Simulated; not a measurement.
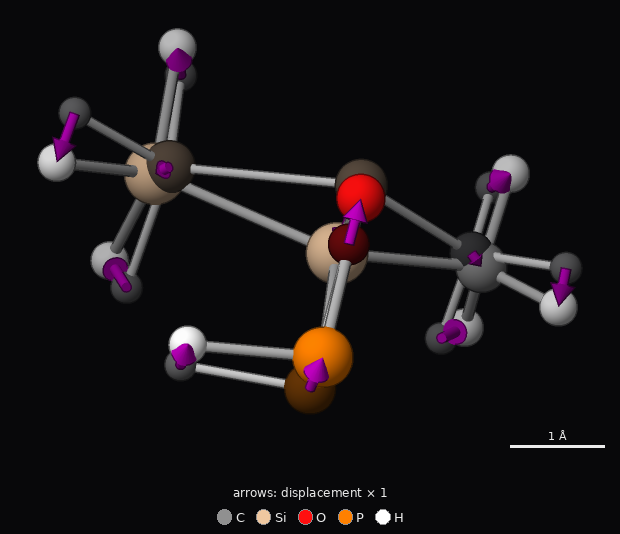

A relaxation of CH7OPSi2. The starting structure is drawn faded, the final one solid; purple arrows show the displacements, at their true length. The two geometries are superimposed by the best rigid fit.

Style: ball-and-stick. Shown from a free direction.

The run was meant to prepare an end point of a later path (hydrogen shift) calculation, from a guessed geometry; whether the relaxed structure still is that end point isn't judged here.

Theory: RKS PBE/def2-SVP. Settings: no spin polarisation; force threshold 0.02 eV/Å; at most 50 steps.

**Describe the change and its energy.**

After 15 geometry steps the energy has fallen by 57.0 kcal/mol. Largest force component: 5.2 eV/Å at the start, 0.0076 eV/Å at the end. The largest move after the best rigid fit is that of a Si atom, 0.80 Å. Largest moves by element: Si 0.80 Å, H 0.75 Å, O 0.51 Å, P 0.47 Å, C 0.18 Å. Near-neighbour distances that change, for instance: P–Si 2.640 → 2.210 Å, O–P 1.600 → 1.779 Å, O–Si 1.562 → 1.722 Å, C–H 1.034 → 1.109 Å. Among the angles between lasting bonds that change: Si–O–P 113.2° → 78.2°, C–Si–Si 107.4° → 118.5°, C–Si–O 120.0° → 115.2°. The run took 17 s on 2 threads of AMD EPYC 9R45 96-Core Processor (Zen 5), on a shared host, peak memory 0.26 GiB.
